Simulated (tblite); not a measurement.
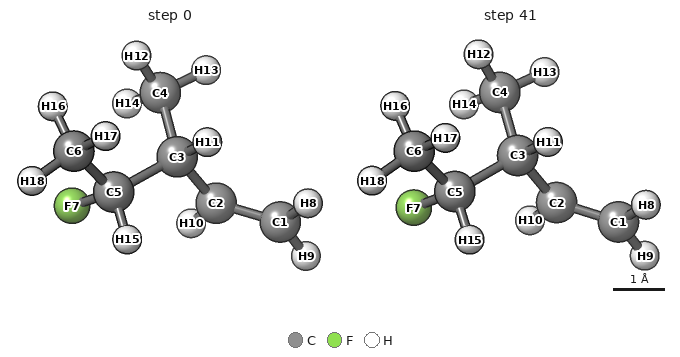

The structure of C6H11F before (left) and after (right) a relaxation, at one scale.

A ball-and-stick model, seen at a tilt.

Computed with tblite, GFN2-xTB geometry optimisation, gas phase. 

What changed between the two?

Answer. Over 41 geometry steps the energy falls by 1.87 kcal/mol. The atom that moves furthest after the best rigid fit is H14 (0.089 Å). Largest moves by element: H 0.089 Å, F 0.054 Å, C 0.039 Å. Among the contacts that change: C1–C2 1.356 → 1.319 Å, C3–C4 1.548 → 1.531 Å, C6–H17 1.101 → 1.086 Å, C5–H15 1.085 → 1.099 Å. Bond angles that change, for instance: C3–C2–H10 117.5° → 114.7°, C1–C2–H10 118.6° → 120.8°, F7–C5–H15 107.3° → 105.3°. Cost: 0.26 s on 1 thread of Intel(R) Xeon(R) Processor @ 2.70GHz, with other jobs on the host.
